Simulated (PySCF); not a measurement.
C$_{5}$H$_{11}$NO

```yaml
atoms:
  - { symbol: C, position_ang: [1.2483, 1.2639, 0.0207] }
  - { symbol: C, position_ang: [0.4222, 0.1269, 0.6181] }
  - { symbol: C, position_ang: [1.1898, -1.1942, 0.5855] }
  - { symbol: N, position_ang: [-0.8758, 0.0049, -0.0357] }
  - { symbol: C, position_ang: [-0.9265, -0.2225, -1.4569] }
  - { symbol: C, position_ang: [-1.9921, 0.1142, 0.7030] }
  - { symbol: O, position_ang: [-2.0360, 0.3125, 1.8943] }
  - { symbol: H, position_ang: [1.5795, 1.0244, -0.9872] }
  - { symbol: H, position_ang: [0.6663, 2.1819, -0.0057] }
  - { symbol: H, position_ang: [2.1284, 1.4330, 0.6351] }
  - { symbol: H, position_ang: [0.1826, 0.3690, 1.6595] }
  - { symbol: H, position_ang: [2.0650, -1.1204, 1.2253] }
  - { symbol: H, position_ang: [0.5622, -2.0029, 0.9523] }
  - { symbol: H, position_ang: [1.5245, -1.4328, -0.4218] }
  - { symbol: H, position_ang: [-0.5415, 0.6405, -2.0050] }
  - { symbol: H, position_ang: [-1.9583, -0.3910, -1.7604] }
  - { symbol: H, position_ang: [-0.3387, -1.1014, -1.7253] }
  - { symbol: H, position_ang: [-2.9084, 0.0002, 0.0925] }
```

Geometry: GFN2-xTB.

Theory: PySCF, PBE0/pcSseg-1, SCF density, gas phase, non-relativistic.

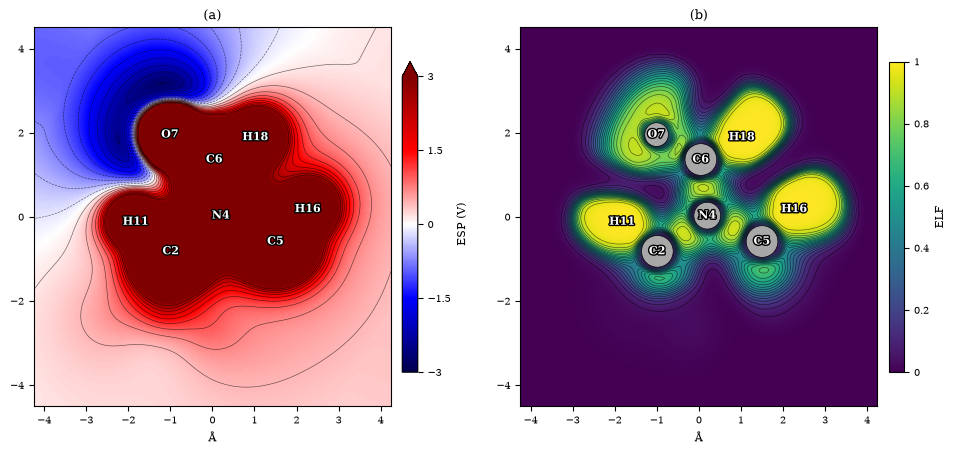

Figure 1. (a) molecular electrostatic potential; (b) ELF on the plane of atoms C2, N4 and C5. Grey discs cover the atomic cores in the ELF map.

**What do the fields say about this system?**

- The section cuts through C, N, O and H sites.
- C–O (1.21 Å): the ELF peaks at about 0.85 between the atoms (a short, multiple covalent bond).
- C–N (1.34 Å): the ELF peaks at about 0.90 between the atoms; localised, covalent bonding.
- C–H (1.10 Å): the ELF climbs to about 1 towards the hydrogen, as it does in any bond to H: a covalent bond by its length.
- C–N (1.44 Å): the ELF peaks at about 0.95 between the atoms (a shared electron pair).
- The ELF also peaks beside O7, away from the bonds: lone-pair regions.
- In this plane, outside the dense part of the molecule, the potential is most negative (−2.7 V) near O7.

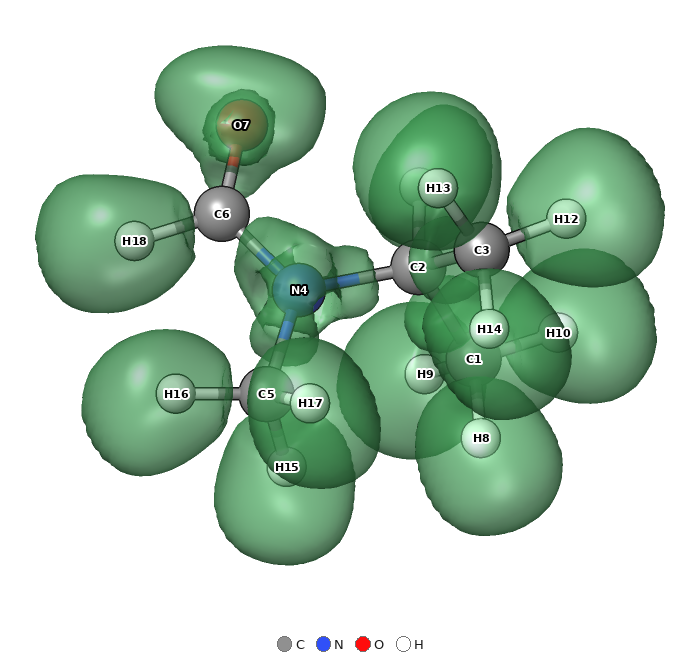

Figure 2. Isosurface of the electron localisation function at 0.75 (green), seen across its widest extent. Core shells and regions of very low density are left out.

**Where are the electrons localised?**

The ELF exceeds this value in two regions between bonded C–C atoms (shared pairs), eleven regions around hydrogen nuclei, one region on N in which the atom's valence shell and bonds are merged and one region on O in which the atom's valence shell and bonds are merged.

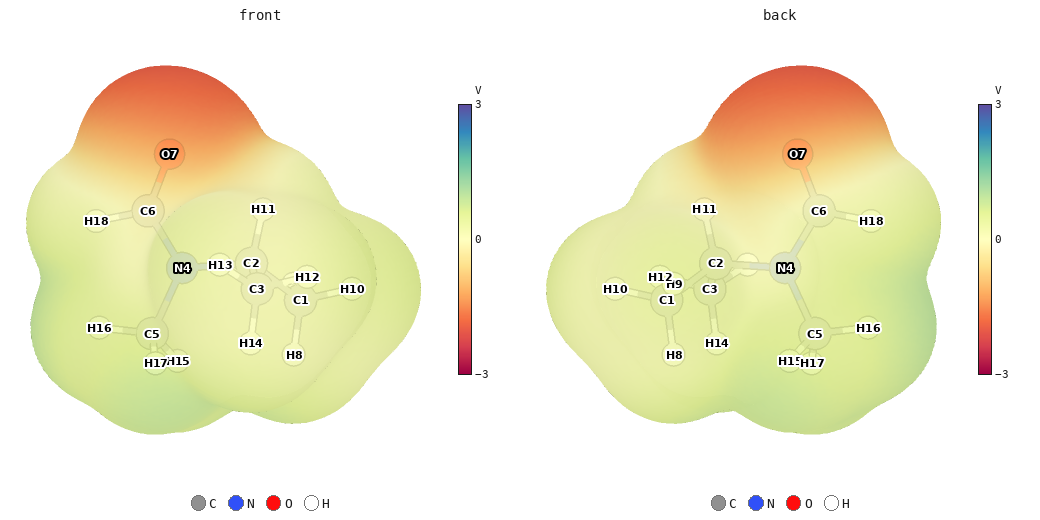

Figure 3. The molecular electrostatic potential painted on the density surface at 0.001 e/bohr³, seen from the front and from behind; red is negative and blue positive.

**Where is the surface potential most negative and most positive?**

The most negative region (about −2.0 V) lies over O7, the most positive (about +0.9 V) over H16. O7 is a likely acceptor of a hydrogen bond.

**How polar is the molecule by this calculation?**

Its dipole moment is 4.01 D.

The PBE0/pcSseg-1 NMR shielding run behind this (18 atoms in its input) took 24 s on one thread of AMD EPYC 9R14, with a peak memory of 0.79 GiB. The host was shared, so the time is rough.
